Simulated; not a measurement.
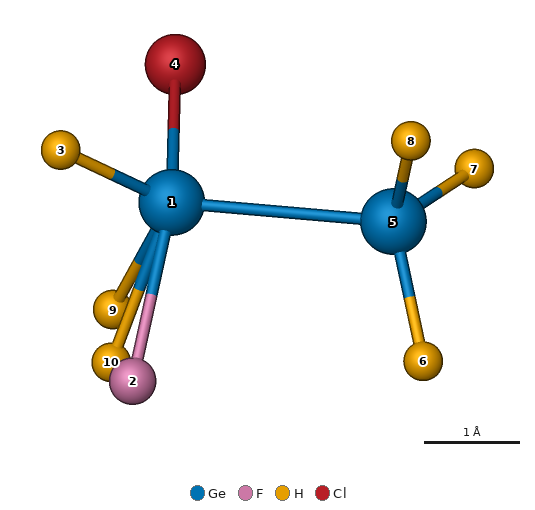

*The starting structure (ball-and-stick view, seen at a tilt; atoms are numbered from 1 in the order of the input). Sticks mark near contacts.*

Run report: Ge2H6ClF, molecular dynamics (part 1 of 3)

System: Ge2H6ClF.
Method: RKS PBE0-D4/def2-mTZVP.

It belongs to a series of runs on one base structure; here: dynamics from the highest image of the converged band. Figures and captions count atoms from 1; the log counts them from 0 in places.

## Input file
```yaml
crystal:
  periodic: [false, false, false]
  atoms:
    - { symbol: Ge, position_ang: [-0.281114, -0.0279, -0.017038] }
    - { symbol: F, position_ang: [-0.327661, -0.75582, 1.900948] }
    - { symbol: H, position_ang: [1.174881, 0.385667, 0.185688] }
    - { symbol: Cl, position_ang: [-0.923195, 1.485737, -1.510264] }
    - { symbol: Ge, position_ang: [-1.167327, -2.105379, -0.898676] }
    - { symbol: H, position_ang: [-1.743533, -2.92916, 0.254676] }
    - { symbol: H, position_ang: [-2.230316, -1.763332, -1.947033] }
    - { symbol: H, position_ang: [0.013058, -2.837595, -1.554064] }
    - { symbol: H, position_ang: [-1.363763, 0.945359, 1.087637] }
    - { symbol: H, position_ang: [-1.059629, 0.312823, 1.670627] }
basis:
  gaussian: { orbitals: def2-mTZVP }
hamiltonian:
  xc: pbe0
  dispersion: d4
md:
  timestep: 0.5
  n_steps: 200
  ensemble: nve
  temperature: 300.0
  initial_velocities: maxwell_boltzmann
  seed: 7984
```

Launched with:
```bash
dft run input.yaml --threads 4 --pin off --max-ram 5120MiB --backend cpu --events-out ev --progress --plain --runs-dir out
```

## Log
```
Engine: dft, x86_64-unknown-linux-gnu
Functional definition: PBE0
  parameter a = 0.25
  parameter kappa = 0.804
  parameter beta = 0.06672455060314922
  exchange = (1 - a)*pbe_x(kappa = kappa, mu = beta*pi^2/3) + a*exact_x
  correlation = pbe_c(beta = beta)
1308 factors; integrals over basis functions are off by at most 6.4e-4 eV
mean field evaluation 1: about -128350.8726 eV, gradient 4.3e1 eV
mean field evaluation 2: about -128343.4196 eV, gradient 8.4e1 eV
mean field evaluation 4: about -128353.4089 eV, gradient 2.9e0 eV
mean field evaluation 8: about -128353.4291 eV, gradient 1.3e-1 eV
mean field evaluation 16: about -128353.4291 eV, gradient 6.2e-5 eV
mean field -128353.42913663 eV, -4716.9015196920 hartree, gradient 6.2e-5 eV, S^2 0.000000; 0 other end points of the search recorded, 0 dependent functions left out
the calculation of the forces begins
reference -128353.42917008 eV, -4716.9015209214 hartree; 48, 48 occupied and 83, 83 virtual orbitals, 1308 factors
md step     0: t =     0.00 fs  T =   300.0 K  F+E_penalty+E_count = -128353.62455818 eV  E_kin = 0.310224 eV  conserved = -128353.31433419 eV  (26 SCF iters)
these checks for a lower state are left out or cut short: starts, cluster_reference, orbital_swaps, neighbouring_geometries, increment
1308 factors; integrals over basis functions are off by at most 6.5e-4 eV
mean field -128353.42743272 eV, -4716.9014570747 hartree, gradient 1.1e-5 eV, S^2 0.000000; 0 other end points of the search recorded, 0 dependent functions left out
the calculation of the forces begins
reference -128353.42746620 eV, -4716.9014583049 hartree; 48, 48 occupied and 83, 83 virtual orbitals, 1308 factors
md step     1: t =     0.50 fs  T =   298.4 K  F+E_penalty+E_count = -128353.62287716 eV  E_kin = 0.308576 eV  conserved = -128353.31430121 eV  (25 SCF iters)
[... from here on the SCF iterations and repeated set-up lines of each step are left out, up to the last step ...]
md step     2: t =     1.00 fs  T =   294.0 K  F+E_penalty+E_count = -128353.61824706 eV  E_kin = 0.304015 eV  conserved = -128353.31423207 eV  (25 SCF iters)
md step     3: t =     1.50 fs  T =   287.8 K  F+E_penalty+E_count = -128353.61172208 eV  E_kin = 0.297582 eV  conserved = -128353.31414013 eV  (26 SCF iters)
md step     4: t =     2.00 fs  T =   281.1 K  F+E_penalty+E_count = -128353.60473145 eV  E_kin = 0.290691 eV  conserved = -128353.31404005 eV  (26 SCF iters)
md step     5: t =     2.50 fs  T =   275.5 K  F+E_penalty+E_count = -128353.59884837 eV  E_kin = 0.284902 eV  conserved = -128353.31394614 eV  (26 SCF iters)
md step     6: t =     3.00 fs  T =   272.4 K  F+E_penalty+E_count = -128353.59556220 eV  E_kin = 0.281691 eV  conserved = -128353.31387114 eV  (26 SCF iters)
md step     7: t =     3.50 fs  T =   272.9 K  F+E_penalty+E_count = -128353.59607474 eV  E_kin = 0.282249 eV  conserved = -128353.31382607 eV  (26 SCF iters)
md step     8: t =     4.00 fs  T =   277.8 K  F+E_penalty+E_count = -128353.60112762 eV  E_kin = 0.287308 eV  conserved = -128353.31381998 eV  (31 SCF iters)
md step     9: t =     4.50 fs  T =   287.2 K  F+E_penalty+E_count = -128353.61086434 eV  E_kin = 0.297005 eV  conserved = -128353.31385948 eV  (31 SCF iters)
md step    10: t =     5.00 fs  T =   300.6 K  F+E_penalty+E_count = -128353.62474228 eV  E_kin = 0.310797 eV  conserved = -128353.31394520 eV  (31 SCF iters)
md step    11: t =     5.50 fs  T =   316.7 K  F+E_penalty+E_count = -128353.64154704 eV  E_kin = 0.327481 eV  conserved = -128353.31406602 eV  (30 SCF iters)
md step    12: t =     6.00 fs  T =   334.0 K  F+E_penalty+E_count = -128353.65958685 eV  E_kin = 0.345392 eV  conserved = -128353.31419526 eV  (30 SCF iters)
md step    13: t =     6.50 fs  T =   350.9 K  F+E_penalty+E_count = -128353.67711362 eV  E_kin = 0.362820 eV  conserved = -128353.31429363 eV  (30 SCF iters)
md step    14: t =     7.00 fs  T =   366.1 K  F+E_penalty+E_count = -128353.69291702 eV  E_kin = 0.378595 eV  conserved = -128353.31432214 eV  (30 SCF iters)
md step    15: t =     7.50 fs  T =   379.7 K  F+E_penalty+E_count = -128353.70687781 eV  E_kin = 0.392611 eV  conserved = -128353.31426696 eV  (30 SCF iters)
md step    16: t =     8.00 fs  T =   392.6 K  F+E_penalty+E_count = -128353.72010946 eV  E_kin = 0.405947 eV  conserved = -128353.31416262 eV  (30 SCF iters, 3 dispersion substeps)
md step    17: t =     8.50 fs  T =   406.4 K  F+E_penalty+E_count = -128353.73438420 eV  E_kin = 0.420301 eV  conserved = -128353.31408279 eV  (30 SCF iters, 3 dispersion substeps)
md step    18: t =     9.00 fs  T =   422.5 K  F+E_penalty+E_count = -128353.75101978 eV  E_kin = 0.436932 eV  conserved = -128353.31408823 eV  (28 SCF iters, 3 dispersion substeps)
md step    19: t =     9.50 fs  T =   440.8 K  F+E_penalty+E_count = -128353.76999781 eV  E_kin = 0.455826 eV  conserved = -128353.31417146 eV  (26 SCF iters, 3 dispersion substeps)
md step    20: t =    10.00 fs  T =   460.1 K  F+E_penalty+E_count = -128353.79008884 eV  E_kin = 0.475828 eV  conserved = -128353.31426094 eV  (26 SCF iters, 3 dispersion substeps)
md step    21: t =    10.50 fs  T =   479.3 K  F+E_penalty+E_count = -128353.80993036 eV  E_kin = 0.495650 eV  conserved = -128353.31428033 eV  (26 SCF iters, 3 dispersion substeps)
md step    22: t =    11.00 fs  T =   498.0 K  F+E_penalty+E_count = -128353.82919030 eV  E_kin = 0.514985 eV  conserved = -128353.31420516 eV  (31 SCF iters, 3 dispersion substeps)
md step    23: t =    11.50 fs  T =   517.3 K  F+E_penalty+E_count = -128353.84897086 eV  E_kin = 0.534899 eV  conserved = -128353.31407161 eV  (26 SCF iters, 3 dispersion substeps)
md step    24: t =    12.00 fs  T =   539.0 K  F+E_penalty+E_count = -128353.87128885 eV  E_kin = 0.557343 eV  conserved = -128353.31394552 eV  (26 SCF iters, 3 dispersion substeps)
md step    25: t =    12.50 fs  T =   564.9 K  F+E_penalty+E_count = -128353.89806062 eV  E_kin = 0.584173 eV  conserved = -128353.31388805 eV  (26 SCF iters, 3 dispersion substeps)
md step    26: t =    13.00 fs  T =   595.9 K  F+E_penalty+E_count = -128353.93014248 eV  E_kin = 0.616207 eV  conserved = -128353.31393545 eV  (26 SCF iters, 3 dispersion substeps)
md step    27: t =    13.50 fs  T =   631.2 K  F+E_penalty+E_count = -128353.96677407 eV  E_kin = 0.652680 eV  conserved = -128353.31409359 eV  (31 SCF iters, 3 dispersion substeps)
md step    28: t =    14.00 fs  T =   668.4 K  F+E_penalty+E_count = -128354.00550616 eV  E_kin = 0.691170 eV  conserved = -128353.31433573 eV  (31 SCF iters, 3 dispersion substeps)
md step    29: t =    14.50 fs  T =   704.1 K  F+E_penalty+E_count = -128354.04263986 eV  E_kin = 0.728045 eV  conserved = -128353.31459450 eV  (31 SCF iters, 3 dispersion substeps)
md step    30: t =    15.00 fs  T =   734.5 K  F+E_penalty+E_count = -128354.07429685 eV  E_kin = 0.759532 eV  conserved = -128353.31476489 eV  (31 SCF iters, 3 dispersion substeps)
md step    31: t =    15.50 fs  T =   757.5 K  F+E_penalty+E_count = -128354.09805776 eV  E_kin = 0.783316 eV  conserved = -128353.31474163 eV  (31 SCF iters, 3 dispersion substeps)
md step    32: t =    16.00 fs  T =   773.7 K  F+E_penalty+E_count = -128354.11451977 eV  E_kin = 0.800019 eV  conserved = -128353.31450086 eV  (31 SCF iters, 3 dispersion substeps)
md step    33: t =    16.50 fs  T =   786.5 K  F+E_penalty+E_count = -128354.12752471 eV  E_kin = 0.813354 eV  conserved = -128353.31417072 eV  (31 SCF iters, 3 dispersion substeps)
md step    34: t =    17.00 fs  T =   800.9 K  F+E_penalty+E_count = -128354.14213545 eV  E_kin = 0.828160 eV  conserved = -128353.31397536 eV  (26 SCF iters, 3 dispersion substeps)
md step    35: t =    17.50 fs  T =   819.3 K  F+E_penalty+E_count = -128354.16130888 eV  E_kin = 0.847266 eV  conserved = -128353.31404268 eV  (26 SCF iters, 3 dispersion substeps)
md step    36: t =    18.00 fs  T =   841.1 K  F+E_penalty+E_count = -128354.18404475 eV  E_kin = 0.869767 eV  conserved = -128353.31427732 eV  (26 SCF iters, 3 dispersion substeps)
md step    37: t =    18.50 fs  T =   862.9 K  F+E_penalty+E_count = -128354.20677907 eV  E_kin = 0.892314 eV  conserved = -128353.31446479 eV  (31 SCF iters, 3 dispersion substeps)
md step    38: t =    19.00 fs  T =   882.0 K  F+E_penalty+E_count = -128354.22656273 eV  E_kin = 0.912092 eV  conserved = -128353.31447042 eV  (28 SCF iters, 3 dispersion substeps)
md step    39: t =    19.50 fs  T =   898.2 K  F+E_penalty+E_count = -128354.24315768 eV  E_kin = 0.928842 eV  conserved = -128353.31431553 eV  (31 SCF iters, 3 dispersion substeps)
md step    40: t =    20.00 fs  T =   913.6 K  F+E_penalty+E_count = -128354.25882228 eV  E_kin = 0.944709 eV  conserved = -128353.31411352 eV  (31 SCF iters, 3 dispersion substeps)
md step    41: t =    20.50 fs  T =   930.9 K  F+E_penalty+E_count = -128354.27661027 eV  E_kin = 0.962629 eV  conserved = -128353.31398159 eV  (26 SCF iters, 3 dispersion substeps)
md step    42: t =    21.00 fs  T =   952.1 K  F+E_penalty+E_count = -128354.29853836 eV  E_kin = 0.984547 eV  conserved = -128353.31399166 eV  (26 SCF iters, 3 dispersion substeps)
md step    43: t =    21.50 fs  T =   977.0 K  F+E_penalty+E_count = -128354.32443817 eV  E_kin = 1.010278 eV  conserved = -128353.31416044 eV  (26 SCF iters, 3 dispersion substeps)
md step    44: t =    22.00 fs  T =  1003.1 K  F+E_penalty+E_count = -128354.35169672 eV  E_kin = 1.037251 eV  conserved = -128353.31444591 eV  (30 SCF iters, 3 dispersion substeps)
md step    45: t =    22.50 fs  T =  1026.2 K  F+E_penalty+E_count = -128354.37593476 eV  E_kin = 1.061191 eV  conserved = -128353.31474416 eV  (30 SCF iters, 3 dispersion substeps)
md step    46: t =    23.00 fs  T =  1042.2 K  F+E_penalty+E_count = -128354.39266507 eV  E_kin = 1.077756 eV  conserved = -128353.31490871 eV  (30 SCF iters, 3 dispersion substeps)
md step    47: t =    23.50 fs  T =  1049.0 K  F+E_penalty+E_count = -128354.39956520 eV  E_kin = 1.084742 eV  conserved = -128353.31482275 eV  (30 SCF iters, 3 dispersion substeps)
md step    48: t =    24.00 fs  T =  1047.9 K  F+E_penalty+E_count = -128354.39816943 eV  E_kin = 1.083656 eV  conserved = -128353.31451316 eV  (30 SCF iters, 3 dispersion substeps)
md step    49: t =    24.50 fs  T =  1043.6 K  F+E_penalty+E_count = -128354.39332296 eV  E_kin = 1.079133 eV  conserved = -128353.31419010 eV  (31 SCF iters, 3 dispersion substeps)
md step    50: t =    25.00 fs  T =  1040.4 K  F+E_penalty+E_count = -128354.38997725 eV  E_kin = 1.075881 eV  conserved = -128353.31409581 eV  (25 SCF iters, 3 dispersion substeps)
md step    51: t =    25.50 fs  T =  1039.9 K  F+E_penalty+E_count = -128354.38964865 eV  E_kin = 1.075384 eV  conserved = -128353.31426474 eV  (25 SCF iters, 3 dispersion substeps)
md step    52: t =    26.00 fs  T =  1040.0 K  F+E_penalty+E_count = -128354.38990217 eV  E_kin = 1.075403 eV  conserved = -128353.31449895 eV  (31 SCF iters, 3 dispersion substeps)
md step    53: t =    26.50 fs  T =  1037.3 K  F+E_penalty+E_count = -128354.38721903 eV  E_kin = 1.072632 eV  conserved = -128353.31458693 eV  (31 SCF iters, 3 dispersion substeps)
md step    54: t =    27.00 fs  T =  1030.6 K  F+E_penalty+E_count = -128354.38018101 eV  E_kin = 1.065700 eV  conserved = -128353.31448060 eV  (30 SCF iters, 3 dispersion substeps)
md step    55: t =    27.50 fs  T =  1021.2 K  F+E_penalty+E_count = -128354.37032053 eV  E_kin = 1.056042 eV  conserved = -128353.31427845 eV  (31 SCF iters, 3 dispersion substeps)
md step    56: t =    28.00 fs  T =  1012.1 K  F+E_penalty+E_count = -128354.36071518 eV  E_kin = 1.046601 eV  conserved = -128353.31411461 eV  (25 SCF iters, 3 dispersion substeps)
md step    57: t =    28.50 fs  T =  1005.6 K  F+E_penalty+E_count = -128354.35391911 eV  E_kin = 1.039839 eV  conserved = -128353.31407983 eV  (25 SCF iters, 3 dispersion substeps)
md step    58: t =    29.00 fs  T =  1002.1 K  F+E_penalty+E_count = -128354.35050058 eV  E_kin = 1.036300 eV  conserved = -128353.31420064 eV  (28 SCF iters, 3 dispersion substeps)
md step    59: t =    29.50 fs  T =  1000.1 K  F+E_penalty+E_count = -128354.34859743 eV  E_kin = 1.034155 eV  conserved = -128353.31444207 eV  (32 SCF iters, 3 dispersion substeps)
md step    60: t =    30.00 fs  T =   995.8 K  F+E_penalty+E_count = -128354.34446510 eV  E_kin = 1.029752 eV  conserved = -128353.31471267 eV  (32 SCF iters, 3 dispersion substeps)
md step    61: t =    30.50 fs  T =   985.5 K  F+E_penalty+E_count = -128354.33395840 eV  E_kin = 1.019085 eV  conserved = -128353.31487341 eV  (32 SCF iters, 3 dispersion substeps)
md step    62: t =    31.00 fs  T =   967.0 K  F+E_penalty+E_count = -128354.31471942 eV  E_kin = 0.999927 eV  conserved = -128353.31479254 eV  (36 SCF iters, 3 dispersion substeps)
md step    63: t =    31.50 fs  T =   941.6 K  F+E_penalty+E_count = -128354.28814516 eV  E_kin = 0.973691 eV  conserved = -128353.31445407 eV  (34 SCF iters, 3 dispersion substeps)
md step    64: t =    32.00 fs  T =   914.3 K  F+E_penalty+E_count = -128354.25950429 eV  E_kin = 0.945469 eV  conserved = -128353.31403482 eV  (32 SCF iters, 3 dispersion substeps)
md step    65: t =    32.50 fs  T =   891.0 K  F+E_penalty+E_count = -128354.23519404 eV  E_kin = 0.921376 eV  conserved = -128353.31381802 eV  (34 SCF iters, 3 dispersion substeps)
md step    66: t =    33.00 fs  T =   874.9 K  F+E_penalty+E_count = -128354.21864445 eV  E_kin = 0.904737 eV  conserved = -128353.31390737 eV  (34 SCF iters, 3 dispersion substeps)
md step    67: t =    33.50 fs  T =   865.0 K  F+E_penalty+E_count = -128354.20862779 eV  E_kin = 0.894473 eV  conserved = -128353.31415458 eV  (32 SCF iters, 3 dispersion substeps)
md step    68: t =    34.00 fs  T =   857.9 K  F+E_penalty+E_count = -128354.20147924 eV  E_kin = 0.887175 eV  conserved = -128353.31430420 eV  (32 SCF iters, 3 dispersion substeps)
md step    69: t =    34.50 fs  T =   851.6 K  F+E_penalty+E_count = -128354.19488077 eV  E_kin = 0.880643 eV  conserved = -128353.31423784 eV  (32 SCF iters, 3 dispersion substeps)
md step    70: t =    35.00 fs  T =   846.9 K  F+E_penalty+E_count = -128354.18974444 eV  E_kin = 0.875726 eV  conserved = -128353.31401880 eV  (32 SCF iters, 3 dispersion substeps)
md step    71: t =    35.50 fs  T =   846.7 K  F+E_penalty+E_count = -128354.18937187 eV  E_kin = 0.875581 eV  conserved = -128353.31379041 eV  (32 SCF iters, 3 dispersion substeps)
md step    72: t =    36.00 fs  T =   854.5 K  F+E_penalty+E_count = -128354.19727883 eV  E_kin = 0.883603 eV  conserved = -128353.31367625 eV  (24 SCF iters, 3 dispersion substeps)
md step    73: t =    36.50 fs  T =   871.8 K  F+E_penalty+E_count = -128354.21523624 eV  E_kin = 0.901498 eV  conserved = -128353.31373820 eV  (24 SCF iters, 3 dispersion substeps)
md step    74: t =    37.00 fs  T =   897.7 K  F+E_penalty+E_count = -128354.24226612 eV  E_kin = 0.928296 eV  conserved = -128353.31397056 eV  (24 SCF iters, 3 dispersion substeps)
md step    75: t =    37.50 fs  T =   928.8 K  F+E_penalty+E_count = -128354.27473319 eV  E_kin = 0.960433 eV  conserved = -128353.31429977 eV  (24 SCF iters, 3 dispersion substeps)
md step    76: t =    38.00 fs  T =   960.2 K  F+E_penalty+E_count = -128354.30753768 eV  E_kin = 0.992948 eV  conserved = -128353.31458995 eV  (30 SCF iters, 3 dispersion substeps)
md step    77: t =    38.50 fs  T =   987.9 K  F+E_penalty+E_count = -128354.33627505 eV  E_kin = 1.021591 eV  conserved = -128353.31468454 eV  (27 SCF iters, 3 dispersion substeps)
md step    78: t =    39.00 fs  T =  1010.7 K  F+E_penalty+E_count = -128354.35961828 eV  E_kin = 1.045110 eV  conserved = -128353.31450859 eV  (31 SCF iters, 3 dispersion substeps)
md step    79: t =    39.50 fs  T =  1031.0 K  F+E_penalty+E_count = -128354.38032792 eV  E_kin = 1.066160 eV  conserved = -128353.31416826 eV  (25 SCF iters, 3 dispersion substeps)
md step    80: t =    40.00 fs  T =  1053.6 K  F+E_penalty+E_count = -128354.40346011 eV  E_kin = 1.089517 eV  conserved = -128353.31394343 eV  (25 SCF iters, 3 dispersion substeps)
md step    81: t =    40.50 fs  T =  1081.5 K  F+E_penalty+E_count = -128354.43238663 eV  E_kin = 1.118378 eV  conserved = -128353.31400844 eV  (25 SCF iters, 3 dispersion substeps)
md step    82: t =    41.00 fs  T =  1113.9 K  F+E_penalty+E_count = -128354.46618371 eV  E_kin = 1.151909 eV  conserved = -128353.31427460 eV  (25 SCF iters, 3 dispersion substeps)
md step    83: t =    41.50 fs  T =  1147.3 K  F+E_penalty+E_count = -128354.50088334 eV  E_kin = 1.186390 eV  conserved = -128353.31449357 eV  (31 SCF iters, 3 dispersion substeps)
md step    84: t =    42.00 fs  T =  1178.4 K  F+E_penalty+E_count = -128354.53310137 eV  E_kin = 1.218591 eV  conserved = -128353.31451015 eV  (31 SCF iters, 3 dispersion substeps)
md step    85: t =    42.50 fs  T =  1206.9 K  F+E_penalty+E_count = -128354.56243944 eV  E_kin = 1.248083 eV  conserved = -128353.31435664 eV  (31 SCF iters, 3 dispersion substeps)
md step    86: t =    43.00 fs  T =  1234.9 K  F+E_penalty+E_count = -128354.59112834 eV  E_kin = 1.276960 eV  conserved = -128353.31416855 eV  (25 SCF iters, 3 dispersion substeps)
md step    87: t =    43.50 fs  T =  1264.8 K  F+E_penalty+E_count = -128354.62200687 eV  E_kin = 1.307934 eV  conserved = -128353.31407283 eV  (25 SCF iters, 3 dispersion substeps)
md step    88: t =    44.00 fs  T =  1298.1 K  F+E_penalty+E_count = -128354.65651979 eV  E_kin = 1.342385 eV  conserved = -128353.31413489 eV  (25 SCF iters, 3 dispersion substeps)
md step    89: t =    44.50 fs  T =  1333.8 K  F+E_penalty+E_count = -128354.69364585 eV  E_kin = 1.379295 eV  conserved = -128353.31435115 eV  (25 SCF iters, 3 dispersion substeps)
md step    90: t =    45.00 fs  T =  1368.6 K  F+E_penalty+E_count = -128354.72993417 eV  E_kin = 1.415279 eV  conserved = -128353.31465517 eV  (30 SCF iters, 3 dispersion substeps)
md step    91: t =    45.50 fs  T =  1398.0 K  F+E_penalty+E_count = -128354.76058430 eV  E_kin = 1.445662 eV  conserved = -128353.31492269 eV  (30 SCF iters, 3 dispersion substeps)
md step    92: t =    46.00 fs  T =  1418.1 K  F+E_penalty+E_count = -128354.78143787 eV  E_kin = 1.466435 eV  conserved = -128353.31500291 eV  (31 SCF iters, 3 dispersion substeps)
md step    93: t =    46.50 fs  T =  1427.8 K  F+E_penalty+E_count = -128354.79130462 eV  E_kin = 1.476499 eV  conserved = -128353.31480573 eV  (31 SCF iters, 3 dispersion substeps)
md step    94: t =    47.00 fs  T =  1430.1 K  F+E_penalty+E_count = -128354.79323685 eV  E_kin = 1.478823 eV  conserved = -128353.31441415 eV  (31 SCF iters, 3 dispersion substeps)
md step    95: t =    47.50 fs  T =  1430.3 K  F+E_penalty+E_count = -128354.79314955 eV  E_kin = 1.479062 eV  conserved = -128353.31408731 eV  (25 SCF iters, 3 dispersion substeps)
md step    96: t =    48.00 fs  T =  1433.0 K  F+E_penalty+E_count = -128354.79593007 eV  E_kin = 1.481875 eV  conserved = -128353.31405479 eV  (25 SCF iters, 3 dispersion substeps)
md step    97: t =    48.50 fs  T =  1438.8 K  F+E_penalty+E_count = -128354.80209794 eV  E_kin = 1.487813 eV  conserved = -128353.31428490 eV  (28 SCF iters, 3 dispersion substeps)
md step    98: t =    49.00 fs  T =  1444.5 K  F+E_penalty+E_count = -128354.80825490 eV  E_kin = 1.493727 eV  conserved = -128353.31452814 eV  (31 SCF iters, 3 dispersion substeps)
md step    99: t =    49.50 fs  T =  1446.8 K  F+E_penalty+E_count = -128354.81070318 eV  E_kin = 1.496125 eV  conserved = -128353.31457787 eV  (31 SCF iters, 3 dispersion substeps)
md step   100: t =    50.00 fs  T =  1444.9 K  F+E_penalty+E_count = -128354.80857975 eV  E_kin = 1.494160 eV  conserved = -128353.31441933 eV  (31 SCF iters, 3 dispersion substeps)
md step   101: t =    50.50 fs  T =  1440.9 K  F+E_penalty+E_count = -128354.80421647 eV  E_kin = 1.490041 eV  conserved = -128353.31417565 eV  (25 SCF iters, 3 dispersion substeps)
md step   102: t =    51.00 fs  T =  1438.3 K  F+E_penalty+E_count = -128354.80133648 eV  E_kin = 1.487346 eV  conserved = -128353.31399078 eV  (25 SCF iters, 3 dispersion substeps)
```

Run time: the PBE0-D4/def2-mTZVP dynamics run behind this (10 atoms in its input) took 5.2 min of wall time on 4 threads of Intel Xeon 6975P-C (Granite Rapids), with a peak memory of 0.38 GiB. The host was shared, and the program was a development build.
